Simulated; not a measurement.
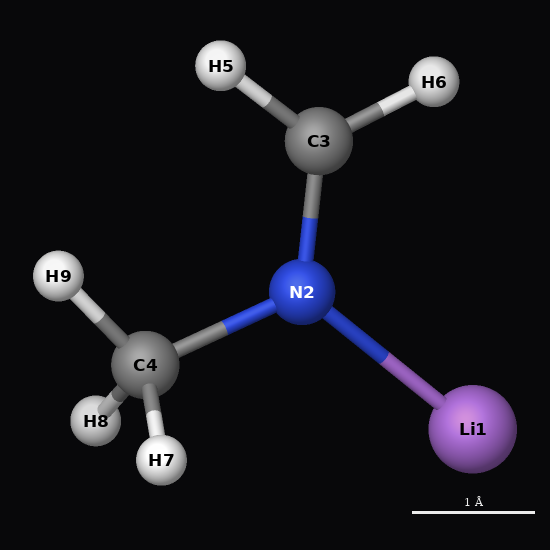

Orthographic view with a scale bar. The species has charge +1 and is a spin singlet. The geometry was computed by an optimisation with PBE0-D4/def2-TZVP. No frequency run is at hand to confirm it as a minimum.

Reconstruct the coordinates (Å) as seen: x to the right, y up, z towards the viewer, origin at the mean of the atomic positions.

```xyz
9
C2H5LiN
Li   1.87  -1.22  -0.85
N    0.47  -0.09  -0.17
C    0.61   1.16   0.03
C   -0.83  -0.69   0.14
H   -0.20   1.78   0.42
H    1.55   1.64  -0.19
H   -0.69  -1.47   0.88
H   -1.23  -1.15  -0.77
H   -1.54   0.04   0.51
```

The PBE0-D4/def2-TZVP relaxation behind this (9 atoms in its input) needed 27 s on 2 threads of Arm Neoverse V1. The host was shared, so the time is rough. The program was a development build.
